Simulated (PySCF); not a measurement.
**Run report: C3H6N2, excited-state calculation**

- system: C3H6N2
- method: TDDFT PBE0/def2-SVPD, vertical, gas phase, core orbitals frozen in the response (PySCF 2.14.0)

The geometry comes from this level: GFN2-xTB, MD frame at 250 fs, 400 K. It belongs to a series of runs on one base structure; here: MD frame at 250 fs, 400 K.

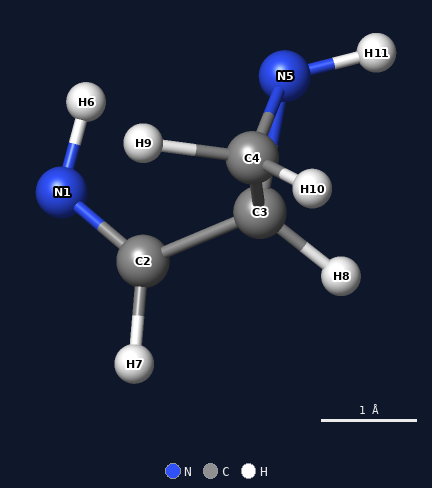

The structure as given in the input (ball-and-stick view, seen at a tilt; atoms are numbered from 1 in the order of the input).

The input
```
{"job": {"kind": "uv", "xc": "PBE0", "basis": "def2-SVPD", "nstates": 5, "ntriplets": 0}, "charge": 0, "multiplicity": 1}
N      1.943100    -1.334000     0.180100
C      1.176800    -0.545000    -0.526800
C     -0.307600    -0.547400    -0.496000
C     -1.025000     0.252400     0.550300
N     -1.140400    -1.148800     0.585200
H      1.441000    -1.976100     0.738900
H      1.574100     0.155200    -1.256700
H     -0.727700    -0.461200    -1.508900
H     -0.257300     0.650400     1.390800
H     -1.799200     0.974200     0.322300
H     -1.968900    -1.589400     0.217600
```

The first line tells a small driver script what to run in PySCF; the rest is the geometry in Å.

Hardware: 1 CPU thread, shared host.

Launch command:
```bash
OMP_NUM_THREADS=1 python <driver script> task.json out
```

Log
```
coarse grid: 9104 points
cycle   1  E = -226.8653251822  dE =  5.926e-01  |g| = 3.993e-01  |ddm| = 4.786e+00
cycle   2  E = -226.7830336920  dE =  8.229e-02  |g| = 7.270e-01  |ddm| = 2.911e+00
cycle   3  E = -226.9053462492  dE = -1.223e-01  |g| = 8.369e-02  |ddm| = 1.980e+00
cycle   4  E = -226.9068548947  dE = -1.509e-03  |g| = 3.468e-02  |ddm| = 1.831e-01
cycle   5  E = -226.9071312035  dE = -2.763e-04  |g| = 8.375e-03  |ddm| = 6.489e-02
cycle   6  E = -226.9071438817  dE = -1.268e-05  |g| = 3.778e-03  |ddm| = 1.976e-02
cycle   7  E = -226.9071470813  dE = -3.200e-06  |g| = 5.144e-04  |ddm| = 9.920e-03
final grid: 87840 points
cycle   8  E = -226.9321340118  dE = -2.424e-05  |g| = 6.280e-03  |ddm| = 1.066e-01
cycle   9  E = -226.9321310275  dE =  2.984e-06  |g| = 7.343e-03  |ddm| = 3.279e-02
cycle  10  E = -226.9321439351  dE = -1.291e-05  |g| = 9.168e-04  |ddm| = 1.698e-02
cycle  11  E = -226.9321441170  dE = -1.819e-07  |g| = 3.080e-04  |ddm| = 1.697e-03
cycle  12  E = -226.9321441356  dE = -1.862e-08  |g| = 1.073e-04  |ddm| = 7.173e-04
cycle  13  E = -226.9321441381  dE = -2.489e-09  |g| = 3.013e-05  |ddm| = 3.049e-04
cycle  14  E = -226.9321441383  dE = -1.895e-10  |g| = 8.715e-06  |ddm| = 6.995e-05
```

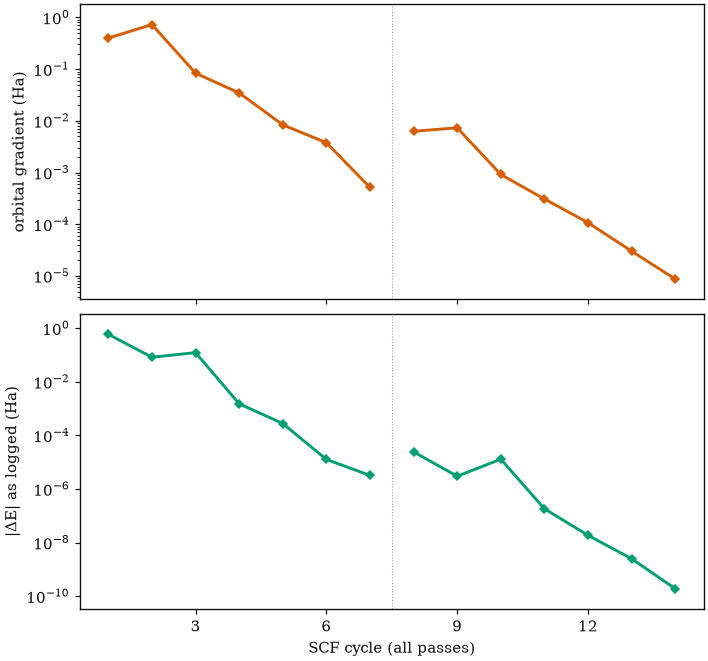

Convergence of the self-consistent field: orbital gradient and size of the energy change against the SCF cycle. The dotted line marks the change from a coarse to the final integration grid. The first 7 cycles use a coarse grid, the final grid takes over at cycle 8, and the field converges after 14 cycles in all.

```
converged SCF energy = -226.9321441383

Static polarisability (au): isotropic 51.738, principal 44.888 49.469 60.856

Singlet excitations
state   eV       nm        f      main configurations
  1   4.8250    257.0   0.00172   H->L 0.75, H-1->L 0.24
  2   5.7865    214.3   0.02875   H-1->L 0.72, H->L 0.24
  3   6.6822    185.5   0.00170   H->L+1 0.83, H-1->L+1 0.12
  4   7.2011    172.2   0.01026   H-1->L+1 0.62, H-2->L 0.13, H->L+1 0.10
  5   7.3624    168.4   0.01114   H->L+2 0.77, H-1->L+1 0.12
```

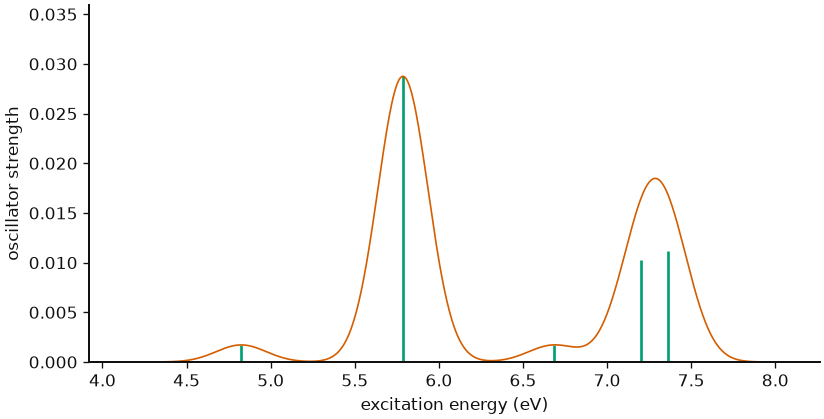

Computed excitations as sticks (degenerate states added up, dark ones marked on the axis), with a Gaussian envelope of 0.35 eV full width at half maximum, scaled to the tallest. Of the 5 states the lowest lies at 4.83 eV (f = 0.002); the strongest line is at 5.79 eV, or 214 nm (f = 0.029).

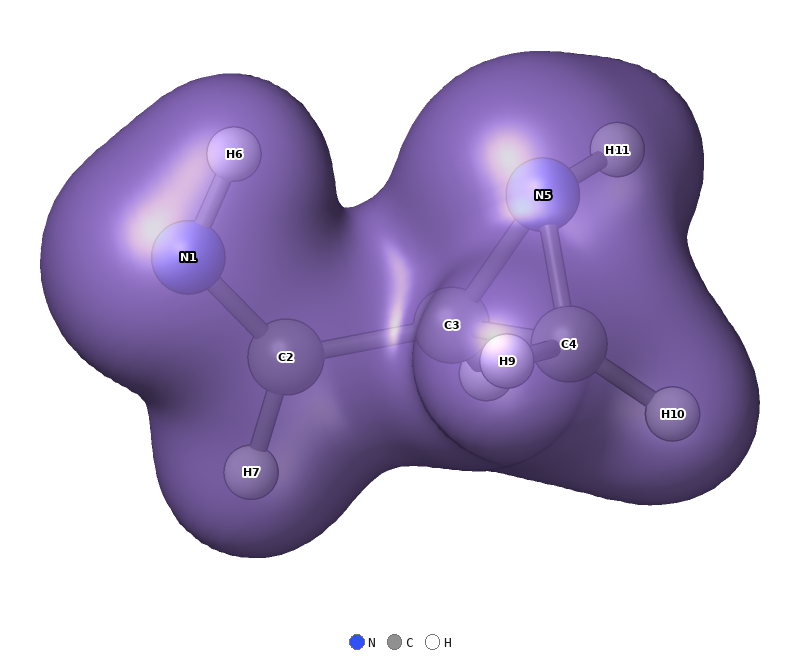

Isosurface of the total electron density at 0.1 e/Å³ (purple), seen at a tilt. At this value the surface is in one piece. On the grid the lowest density along these lines, outside the cores, is 2.4 e/Å³ (C–N, 1.31 Å), 1.8 e/Å³ (C–C, 1.48 Å), 2.4 e/Å³ (N–H, 0.99 Å) and 1.9 e/Å³ (C–N, 1.41 Å).

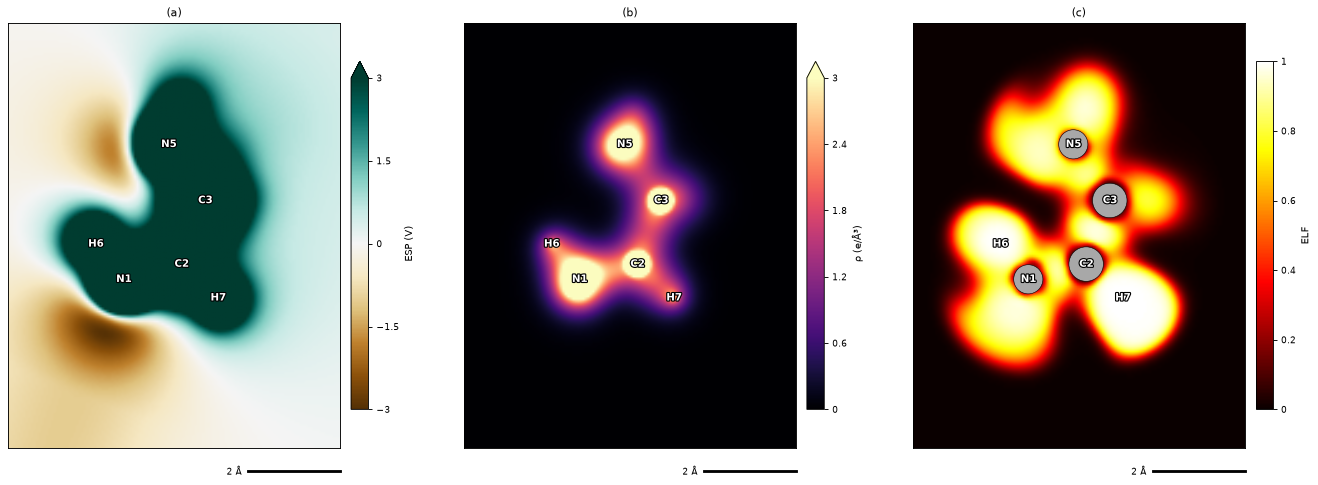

(a) electrostatic potential; (b) total electron density; (c) electron localisation function on the plane of atoms N1, C2 and H7. Grey discs, where drawn, cover atomic cores. C–N (1.31 Å): ρ at the midpoint is about 2.6 e/Å³; the ELF peaks at about 0.90 between the atoms (a multiple bond by its length, whose ELF region spreads away from the axis). C–C (1.48 Å): ρ is about 1.8 e/Å³ halfway; the ELF peaks at about 0.95 between the atoms (a covalent bond). C–H (1.09 Å): ρ at the midpoint is about 2 e/Å³; the ELF climbs to about 1 towards the hydrogen (a covalent bond by its length).

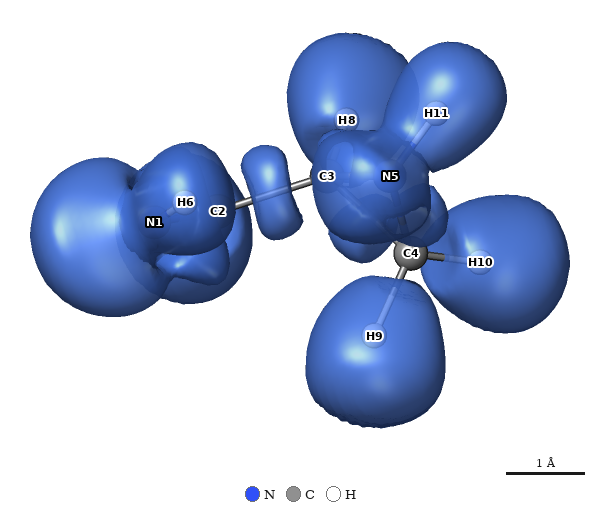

Isosurface of the ELF at 0.75 (blue), seen from the side. Core shells and regions of very low density are left out. Profiles from the grid: C–N (1.31 Å): the ELF peaks at about 0.90 between the atoms (a multiple bond by its length, whose ELF region spreads away from the axis). C–C (1.48 Å): the ELF peaks at about 0.95 between the atoms, which marks localised, shared-pair bonding.

Results in brief

```json
{"quantity": "outcome", "value": "converged"}
{"quantity": "total energy", "value": "−226.932144 hartree"}
{"quantity": "HOMO", "value": "−7.27 eV"}
{"quantity": "LUMO", "value": "−0.53 eV"}
{"quantity": "dipole moment", "value": "3.77 D"}
{"quantity": "mean polarisability", "value": "51.74 a.u."}
{"quantity": "lowest excitation", "value": "4.83 eV"}
{"quantity": "wall time", "value": "20 s"}
{"quantity": "peak memory", "value": "0.62 GiB"}
```

Hardware: one thread of Arm Neoverse N1. The machine was shared with other jobs.
